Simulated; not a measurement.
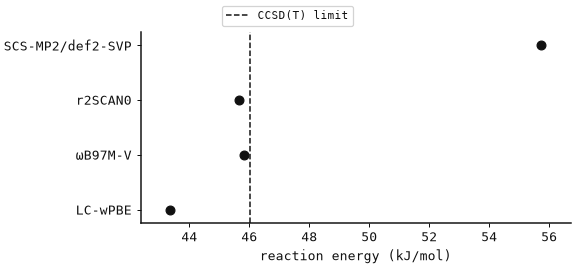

Electronic reaction energy of C₃H₇Cl (CC(C)Cl) + MgNH₃S ([NH2][Mg][SH]) → CH₅MgNS (C[S][Mg][NH2]) + C₂H₅Cl (CCCl) (SMILES in brackets) at several levels (functionals in def2-TZVPP unless a basis is named), isolated molecules at PBE0-D4 triple-zeta geometries, minima by their frequencies, no zero-point or thermal terms. The line is frozen-core CCSD(T) at the basis limit (MP2 extrapolated from triple and quadruple zeta, plus CCSD(T) less MP2 in a smaller set). No dispersion term is added to r2SCAN0 and LC-wPBE. The distance of SCS-MP2/def2-SVP to the limit includes basis error.

What do zero-point energy and temperature add?

Zero-point change 5.5 kJ/mol; at 298.15 K and 1 bar the CCSD(T) limit plus thermal terms gives an enthalpy of reaction of 52.3 and a free energy of 46.4 kJ/mol (harmonic PBE0-D4 modes, ideal gas).

Which level comes closest to the line (CCSD(T) limit), and which misses most?

Closest ωB97M-V (45.8 kJ/mol), against 46.0 kJ/mol; farthest SCS-MP2/def2-SVP (55.7 kJ/mol).

Known limits of this run: outer-core shells are correlated without core-valence functions, which makes the correlated values less sure; one conformer of each flexible molecule.
